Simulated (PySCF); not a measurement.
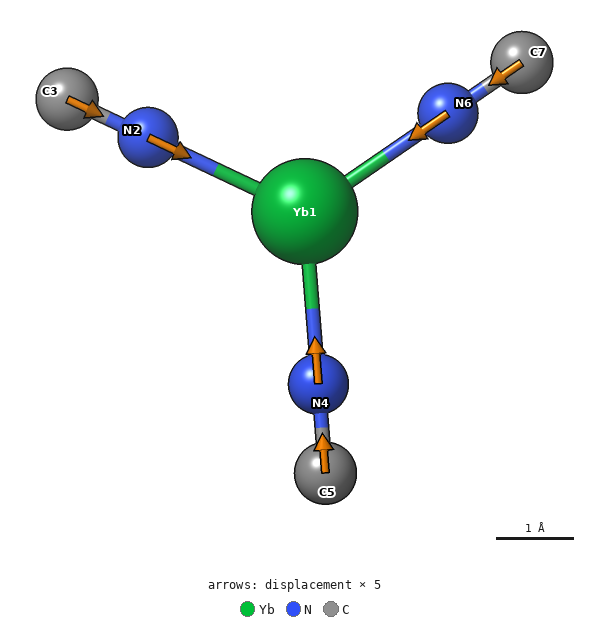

A relaxation of YbC3N3. The starting structure is drawn; orange arrows show the displacements, magnified 5 times. The two geometries are superimposed by the best rigid fit.

The picture is a ball-and-stick view, seen face on.

Method: PySCF 2.14.0, RKS PBE, Yb lcecp-1-SVP with ECP59, N def2-SVP, C def2-SVP; non-relativistic Hamiltonian with scalar-relativistic core potentials; density fitting. (symmetry kept (D3h))

What happened in the run?

Answer. The largest moves after the best rigid fit, 0.13 Å, are those of N2, N4 and N6. By element the largest moves are N 0.13 Å, C 0.11 Å. Yb stays in place. Near-neighbour distances that change, for instance: Yb1–N2 2.285 → 2.156 Å, N2–C3 1.180 → 1.200 Å. After 4 geometry steps the energy has fallen by 0.403 eV. Largest force component: 3.6 eV/Å at the start, 0.0026 eV/Å at the end.

Run time: the PySCF run behind this (7 atoms in its input) needed 20 s of wall time on 2 threads of Arm Neoverse V2. The host was shared with other jobs.
